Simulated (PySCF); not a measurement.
## Si₂H₃Cl₃O₄: geometry relaxation

The run: geometry relaxation of Si₂H₃Cl₃O₄, SMILES O[Si](O)(O)O[Si](Cl)(Cl)Cl. Method and program: PBE0-D3(BJ)/def2-SVP geometry optimisation, gas phase (PySCF 2.14.0).

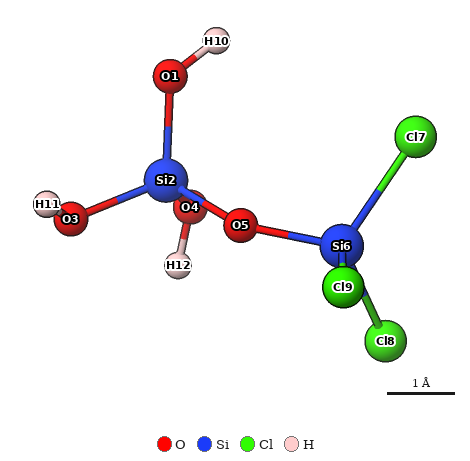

**Figure 1.** The input geometry (ball-and-stick view, seen at a tilt; atoms are numbered from 1 in the order of the input). Bond lengths as drawn: Cl–Si 2.01 to 2.02 Å, H–O 0.96 to 0.97 Å and O–Si 1.59 to 1.66 Å.

Results in brief

| quantity | value |
| --- | --- |
| outcome | converged |
| total energy | −2260.848564 hartree |
| dipole moment | 0.95 D |
| point group | C1 |
| hardware | 1 CPU thread, shared host |
| wall time | 3 min |
| peak memory | 0.85 GiB |

The input
```
{"job": {"xc": "PBE0", "basis": "def2-SVP", "d3": "d3bj", "grid": 2, "kind": "geom", "shake": 0.01}, "charge": 0, "multiplicity": 1}
O     -1.232228     1.688598     0.365801
Si    -1.098929     0.123908     0.138721
O     -1.983331    -0.696918     1.204661
O     -1.474866    -0.270347    -1.365624
O      0.484186    -0.288333     0.391406
Si     1.992922    -0.294951    -0.114579
Cl     2.518818     1.522257    -0.779646
Cl     2.188122    -1.637318    -1.597412
Cl     3.098877    -0.813918     1.492910
H     -0.931600     2.331359    -0.276613
H     -1.891392    -0.506556     2.152575
H     -1.632088    -1.185366    -1.595202
```

The first line tells a small driver script what to run in PySCF; the rest is the geometry in Å.

Launch command:
```bash
OMP_NUM_THREADS=1 python <driver script> task.json out
```

Output
```
step   0  E = -2260.84104144  max force = 0.035963
step   1  E = -2260.84705981  max force = 0.005839
step   2  E = -2260.84746662  max force = 0.002770
step   3  E = -2260.84773069  max force = 0.002551
step   4  E = -2260.84795001  max force = 0.003032
step   5  E = -2260.84819192  max force = 0.003643
step   6  E = -2260.84837956  max force = 0.002255
step   7  E = -2260.84849577  max force = 0.001683
step   8  E = -2260.84851082  max force = 0.000659
step   9  E = -2260.84852062  max force = 0.000485
step  10  E = -2260.84853133  max force = 0.001161
step  11  E = -2260.84854378  max force = 0.001325
step  12  E = -2260.84855792  max force = 0.000786
step  13  E = -2260.84856412  max force = 0.000292
optimisation converged
```

Trajectory as extended XYZ (Å, eV, eV/Å), 14 frames, from step=0 to step=13
```
12
Properties=species:S:1:pos:R:3:forces:R:3 step=0 energy=-61520.61831
O    -1.2322    1.6886    0.3658   -0.3899   1.8493   0.3216
Si   -1.0989    0.1239    0.1387    0.8994  -0.8259   0.4142
O    -1.9833   -0.6969    1.2047   -0.6046  -0.3656   1.1168
O    -1.4749   -0.2703   -1.3656   -0.5076  -0.1785  -1.2595
O     0.4842   -0.2883    0.3914   -0.4871  -0.0993   0.3413
Si    1.9929   -0.2949   -0.1146   -0.0130  -0.3037   0.4244
Cl    2.5188    1.5223   -0.7796    0.3137   0.8003  -0.3183
Cl    2.1881   -1.6373   -1.5974    0.2309  -0.4913  -0.5524
Cl    3.0989   -0.8139    1.4929    0.5004  -0.1162   0.2422
H    -0.9316    2.3314   -0.2766    0.0734   0.0264  -0.0663
H    -1.8914   -0.5066    2.1526   -0.0176  -0.1131  -0.5938
H    -1.6321   -1.1854   -1.5952    0.0020  -0.1824  -0.0703
12
Properties=species:S:1:pos:R:3:forces:R:3 step=1 energy=-61520.78208
O    -1.2579    1.7061    0.3600   -0.0325   0.1065   0.0768
Si   -1.0959    0.0995    0.1349   -0.0705  -0.1489  -0.0101
O    -2.0457   -0.7227    1.1813   -0.0065  -0.0062  -0.2112
O    -1.5023   -0.2855   -1.4015    0.0247   0.0208  -0.0514
O     0.4864   -0.3496    0.4235   -0.0030  -0.0284   0.0614
Si    2.0204   -0.3738   -0.0730    0.3002   0.0747  -0.2361
Cl    2.5679    1.4816   -0.7832   -0.1180  -0.2319   0.0921
Cl    2.2820   -1.7402   -1.5831   -0.0802   0.1521   0.1812
Cl    3.2604   -0.8724    1.4716   -0.1559   0.0452  -0.0855
H    -0.8603    2.3111   -0.2703    0.0669   0.0064  -0.0370
H    -1.9332   -0.5598    2.1177    0.0413   0.0256   0.2070
H    -1.5945   -1.2130   -1.6344    0.0335  -0.0158   0.0127
12
Properties=species:S:1:pos:R:3:forces:R:3 step=2 energy=-61520.79315
O    -1.2438    1.7065    0.3767   -0.0674   0.0720   0.0245
Si   -1.0970    0.0984    0.1368    0.0208  -0.0494  -0.0116
O    -2.0564   -0.7301    1.1685   -0.0149   0.0279  -0.0113
O    -1.4747   -0.2720   -1.4108   -0.0337   0.0172  -0.0279
O     0.4814   -0.3536    0.4344   -0.0259  -0.0639   0.1104
Si    2.0101   -0.3732   -0.0761    0.1309   0.0476  -0.1424
Cl    2.5179    1.4689   -0.8256   -0.0369  -0.0883   0.0326
Cl    2.2553   -1.7661   -1.5543   -0.0188   0.0603   0.0698
Cl    3.2501   -0.8270    1.4750   -0.0487   0.0171  -0.0293
H    -0.8184    2.3077   -0.2406    0.0463  -0.0221  -0.0042
H    -1.9446   -0.5792    2.1111    0.0181  -0.0065  -0.0161
H    -1.5526   -1.1990   -1.6515    0.0301  -0.0119   0.0056
12
Properties=species:S:1:pos:R:3:forces:R:3 step=3 energy=-61520.80033
O    -1.2350    1.7051    0.4040   -0.0712   0.0138  -0.0184
Si   -1.0965    0.0971    0.1420    0.0804   0.0558  -0.0404
O    -2.0803   -0.7396    1.1414   -0.0218   0.0142   0.0582
O    -1.4374   -0.2480   -1.4208   -0.0617   0.0011  -0.0103
O     0.4757   -0.3631    0.4598   -0.0397  -0.0818   0.1312
Si    1.9964   -0.3732   -0.0786   -0.0503   0.0132  -0.0200
Cl    2.4455    1.4457   -0.8967    0.0254   0.0655  -0.0345
Cl    2.2305   -1.8093   -1.5059    0.0276  -0.0406  -0.0447
Cl    3.2553   -0.7496    1.4715    0.0494  -0.0035   0.0278
H    -0.7629    2.2992   -0.1865    0.0318  -0.0173   0.0148
H    -1.9736   -0.6095    2.0888    0.0045  -0.0162  -0.0603
H    -1.4904   -1.1733   -1.6753    0.0254  -0.0042  -0.0032
12
Properties=species:S:1:pos:R:3:forces:R:3 step=4 energy=-61520.80630
O    -1.2299    1.7018    0.4315   -0.0415  -0.0414  -0.0575
Si   -1.0947    0.0945    0.1493    0.0680   0.1293  -0.0586
O    -2.1107   -0.7487    1.1092   -0.0163   0.0003   0.0939
O    -1.3937   -0.2252   -1.4288   -0.0617  -0.0124   0.0128
O     0.4681   -0.3782    0.4982   -0.0076  -0.0922   0.1236
Si    1.9768   -0.3719   -0.0804   -0.1559  -0.0120   0.0755
Cl    2.3504    1.4228   -0.9756    0.0548   0.1551  -0.0753
Cl    2.2084   -1.8518   -1.4565    0.0448  -0.1005  -0.1038
Cl    3.2770   -0.6561    1.4522    0.0897  -0.0060   0.0444
H    -0.6982    2.2855   -0.1185    0.0127  -0.0049   0.0299
H    -2.0135   -0.6434    2.0611   -0.0054  -0.0180  -0.0751
H    -1.4127   -1.1480   -1.6979    0.0184   0.0025  -0.0096
12
Properties=species:S:1:pos:R:3:forces:R:3 step=5 energy=-61520.81288
O    -1.2200    1.6967    0.4509    0.0189  -0.0999  -0.0797
Si   -1.0902    0.0886    0.1599   -0.0138   0.1721  -0.0656
O    -2.1523   -0.7508    1.0719   -0.0030  -0.0099   0.0816
O    -1.3337   -0.2135   -1.4328   -0.0353  -0.0256   0.0440
O     0.4564   -0.4059    0.5599    0.0509  -0.0863   0.0747
Si    1.9428   -0.3670   -0.0827   -0.1743  -0.0305   0.1403
Cl    2.2094    1.4097   -1.0496    0.0597   0.1873  -0.0889
Cl    2.1766   -1.8812   -1.4195    0.0384  -0.1094  -0.1109
Cl    3.3143   -0.5468    1.4019    0.0807  -0.0119   0.0385
H    -0.6037    2.2581   -0.0315   -0.0146   0.0155   0.0340
H    -2.0707   -0.6732    2.0276   -0.0125  -0.0112  -0.0527
H    -1.3017   -1.1333   -1.7123    0.0049   0.0098  -0.0154
12
Properties=species:S:1:pos:R:3:forces:R:3 step=6 energy=-61520.81799
O    -1.2115    1.6946    0.4268    0.0381  -0.0883  -0.0606
Si   -1.0890    0.0825    0.1609   -0.0690   0.1159  -0.0510
O    -2.1654   -0.7368    1.0755    0.0129  -0.0052   0.0298
O    -1.3262   -0.2410   -1.4287   -0.0078  -0.0207   0.0485
O     0.4517   -0.4226    0.5816    0.0671  -0.0503   0.0160
Si    1.9306   -0.3598   -0.0796   -0.0915  -0.0290   0.1000
Cl    2.1837    1.4465   -1.0064    0.0227   0.0995  -0.0423
Cl    2.1624   -1.8400   -1.4600    0.0152  -0.0419  -0.0538
Cl    3.3287   -0.5676    1.3792    0.0298  -0.0084   0.0091
H    -0.5699    2.2426   -0.0377   -0.0118   0.0217   0.0257
H    -2.0865   -0.6536    2.0302   -0.0094  -0.0047  -0.0080
H    -1.2813   -1.1633   -1.6980    0.0036   0.0113  -0.0135
12
Properties=species:S:1:pos:R:3:forces:R:3 step=7 energy=-61520.82115
O    -1.1875    1.6876    0.3701    0.0207  -0.0297  -0.0159
Si   -1.0894    0.0687    0.1579   -0.0865   0.0187  -0.0058
O    -2.1796   -0.7072    1.0951    0.0258   0.0044  -0.0292
O    -1.3288   -0.3021   -1.4201    0.0091  -0.0082   0.0318
O     0.4443   -0.4518    0.6024    0.0490  -0.0090  -0.0474
Si    1.9158   -0.3461   -0.0711    0.0358  -0.0113   0.0161
Cl    2.1600    1.5232   -0.8881   -0.0122  -0.0262   0.0022
Cl    2.1425   -1.7352   -1.5514   -0.0088   0.0301   0.0340
Cl    3.3426   -0.6388    1.3481   -0.0366   0.0061  -0.0215
H    -0.5180    2.2151   -0.0783    0.0014   0.0100   0.0129
H    -2.1000   -0.6021    2.0467   -0.0026   0.0067   0.0306
H    -1.2746   -1.2299   -1.6677    0.0050   0.0084  -0.0077
12
Properties=species:S:1:pos:R:3:forces:R:3 step=8 energy=-61520.82156
O    -1.1906    1.6879    0.3785    0.0088  -0.0150  -0.0169
Si   -1.0915    0.0706    0.1568   -0.0339   0.0179   0.0007
O    -2.1748   -0.7120    1.0958    0.0136   0.0027  -0.0078
O    -1.3351   -0.2928   -1.4218   -0.0025  -0.0066   0.0218
O     0.4454   -0.4475    0.5926    0.0248  -0.0167  -0.0322
Si    1.9203   -0.3489   -0.0727    0.0085  -0.0014   0.0148
Cl    2.1694    1.5111   -0.9067   -0.0068  -0.0105   0.0010
Cl    2.1532   -1.7517   -1.5373   -0.0040   0.0135   0.0142
Cl    3.3357   -0.6300    1.3588   -0.0138   0.0038  -0.0094
H    -0.5280    2.2216   -0.0727    0.0021   0.0032   0.0118
H    -2.0934   -0.6081    2.0478   -0.0025   0.0045   0.0075
H    -1.2834   -1.2189   -1.6753    0.0056   0.0044  -0.0054
12
Properties=species:S:1:pos:R:3:forces:R:3 step=9 energy=-61520.82183
O    -1.1855    1.6859    0.3805   -0.0070   0.0031  -0.0081
Si   -1.0933    0.0693    0.1557    0.0140   0.0131   0.0125
O    -2.1761   -0.7115    1.0958    0.0006  -0.0031   0.0075
O    -1.3378   -0.2914   -1.4228   -0.0112  -0.0054   0.0057
O     0.4439   -0.4529    0.5891   -0.0067  -0.0190  -0.0250
Si    1.9187   -0.3495   -0.0739   -0.0047   0.0068   0.0106
Cl    2.1567    1.5079   -0.9161    0.0034   0.0033  -0.0012
Cl    2.1605   -1.7558   -1.5322    0.0005  -0.0023  -0.0016
Cl    3.3317   -0.6168    1.3611    0.0064   0.0010   0.0033
H    -0.5159    2.2191   -0.0607    0.0038  -0.0025   0.0053
H    -2.0941   -0.6069    2.0480   -0.0031   0.0045  -0.0077
H    -1.2818   -1.2160   -1.6809    0.0039   0.0006  -0.0014
12
Properties=species:S:1:pos:R:3:forces:R:3 step=10 energy=-61520.82212
O    -1.1797    1.6837    0.3756   -0.0219   0.0269   0.0035
Si   -1.0962    0.0671    0.1532    0.0597  -0.0095   0.0223
O    -2.1748   -0.7074    1.1028   -0.0103  -0.0071   0.0163
O    -1.3517   -0.2970   -1.4219   -0.0170   0.0003  -0.0153
O     0.4425   -0.4601    0.5779   -0.0374  -0.0146  -0.0177
Si    1.9204   -0.3498   -0.0749   -0.0064   0.0170  -0.0023
Cl    2.1583    1.5126   -0.9073    0.0038   0.0037   0.0000
Cl    2.1745   -1.7468   -1.5393    0.0015  -0.0115  -0.0083
Cl    3.3251   -0.6203    1.3667    0.0176   0.0004   0.0115
H    -0.5062    2.2157   -0.0608    0.0096  -0.0070  -0.0016
H    -2.0903   -0.5953    2.0539   -0.0028   0.0047  -0.0130
H    -1.2948   -1.2208   -1.6821    0.0036  -0.0032   0.0046
12
Properties=species:S:1:pos:R:3:forces:R:3 step=11 energy=-61520.82246
O    -1.1697    1.6811    0.3698   -0.0245   0.0357   0.0122
Si   -1.0987    0.0637    0.1512    0.0682  -0.0204   0.0248
O    -2.1759   -0.7002    1.1107   -0.0119  -0.0100   0.0163
O    -1.3679   -0.3044   -1.4201   -0.0157   0.0055  -0.0281
O     0.4401   -0.4725    0.5660   -0.0474  -0.0087  -0.0106
Si    1.9205   -0.3500   -0.0777   -0.0033   0.0168  -0.0062
Cl    2.1518    1.5190   -0.8980    0.0048   0.0063  -0.0014
Cl    2.1897   -1.7358   -1.5494    0.0019  -0.0157  -0.0109
Cl    3.3199   -0.6201    1.3691    0.0188  -0.0006   0.0125
H    -0.4853    2.2067   -0.0572    0.0105  -0.0081  -0.0071
H    -2.0896   -0.5783    2.0604   -0.0030   0.0055  -0.0101
H    -1.3077   -1.2276   -1.6812    0.0015  -0.0063   0.0087
12
Properties=species:S:1:pos:R:3:forces:R:3 step=12 energy=-61520.82284
O    -1.1572    1.6796    0.3640   -0.0143   0.0275   0.0148
Si   -1.1012    0.0607    0.1499    0.0404  -0.0198   0.0170
O    -2.1749   -0.6902    1.1240   -0.0040  -0.0086   0.0083
O    -1.3934   -0.3120   -1.4162   -0.0071   0.0092  -0.0286
O     0.4375   -0.4874    0.5469   -0.0327  -0.0028   0.0002
Si    1.9223   -0.3518   -0.0835    0.0020   0.0085  -0.0054
Cl    2.1503    1.5250   -0.8880    0.0019   0.0055  -0.0034
Cl    2.2094   -1.7251   -1.5633    0.0009  -0.0123  -0.0077
Cl    3.3136   -0.6237    1.3713    0.0097  -0.0009   0.0053
H    -0.4610    2.1950   -0.0565    0.0072  -0.0052  -0.0092
H    -2.0865   -0.5530    2.0713   -0.0027   0.0062  -0.0016
H    -1.3317   -1.2353   -1.6763   -0.0014  -0.0072   0.0102
12
Properties=species:S:1:pos:R:3:forces:R:3 step=13 energy=-61520.82301
O    -1.1480    1.6804    0.3636    0.0002   0.0074   0.0096
Si   -1.1018    0.0602    0.1511    0.0001  -0.0045   0.0043
O    -2.1728   -0.6828    1.1346    0.0058  -0.0046   0.0000
O    -1.4106   -0.3136   -1.4120    0.0022   0.0069  -0.0150
O     0.4365   -0.4960    0.5342   -0.0049  -0.0030   0.0070
Si    1.9236   -0.3551   -0.0900    0.0027  -0.0016  -0.0015
Cl    2.1504    1.5245   -0.8887   -0.0004   0.0032  -0.0047
Cl    2.2188   -1.7252   -1.5715   -0.0006  -0.0044  -0.0017
Cl    3.3115   -0.6262    1.3691   -0.0006  -0.0005  -0.0029
H    -0.4457    2.1879   -0.0570    0.0014  -0.0005  -0.0065
H    -2.0839   -0.5346    2.0801   -0.0023   0.0061   0.0043
H    -1.3507   -1.2378   -1.6697   -0.0037  -0.0046   0.0072
```

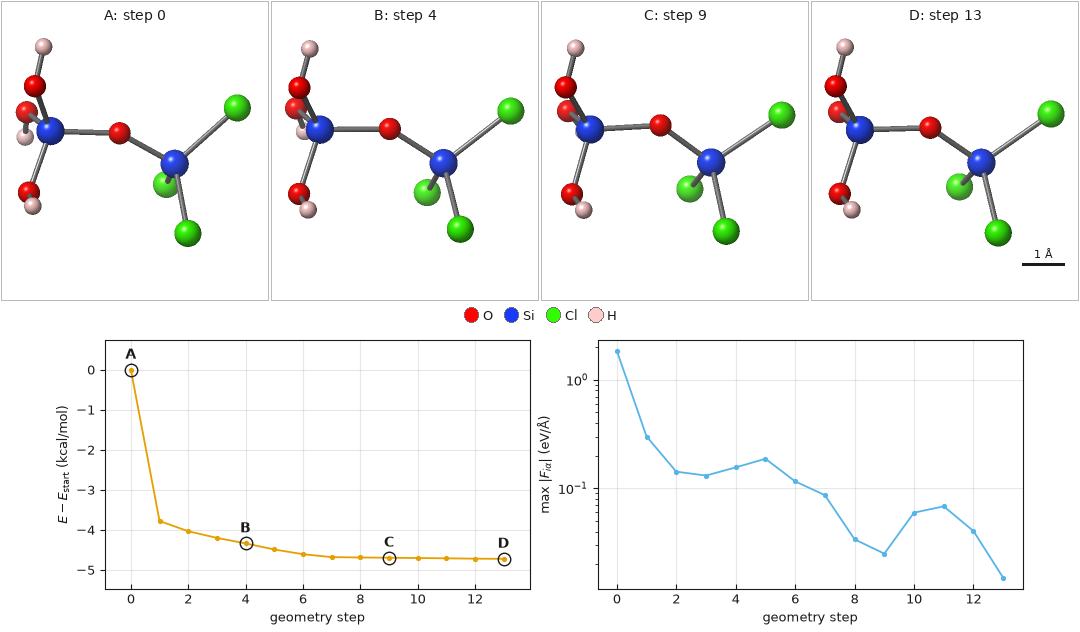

**Figure 2.** Frames of the relaxation (ball-and-stick view, seen at a tilt) above the curves, on which the letters mark them (steps are counted from 0).

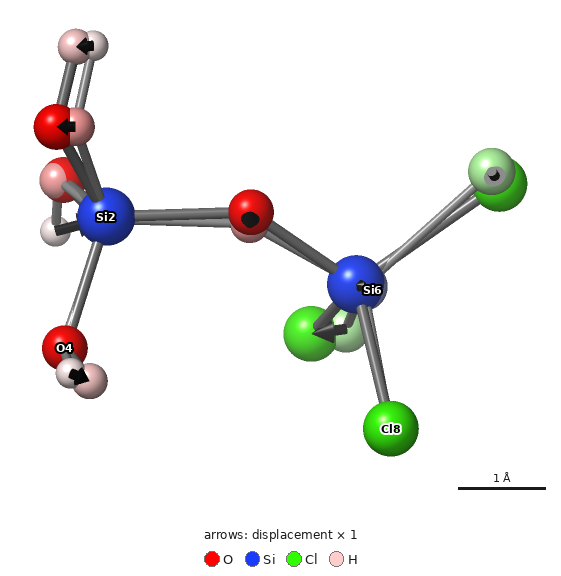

**Figure 3.** Start (faint) and end (solid) with the displacements as black arrows, at true length (ball-and-stick view, seen at a tilt). The two geometries are laid on each other by the best rigid fit. The atom that moves furthest after the best rigid fit is H10 (0.53 Å). By element the largest moves are H 0.53 Å, Cl 0.42 Å, O 0.23 Å, Si 0.10 Å. Among the contacts that change: Si6–Cl7 2.005 → 2.055 Å, O1–Si2 1.587 → 1.635 Å, Si2–O4 1.600 → 1.637 Å, Si6–Cl8 2.010 → 2.039 Å. Among the angles that change: Si2–O5–Si6 149.2° → 136.4°, Si2–O1–H10 122.7° → 116.4°, O5–Si6–Cl9 105.5° → 109.8°. The energy falls by 4.72 kcal/mol in 13 geometry steps. Largest force component: 1.8 eV/Å at the start, 0.015 eV/Å at the end. (Atoms are counted from 1 in the order of the input.)

Hardware: one thread of Intel Xeon 6975P-C. The machine was shared with other jobs.
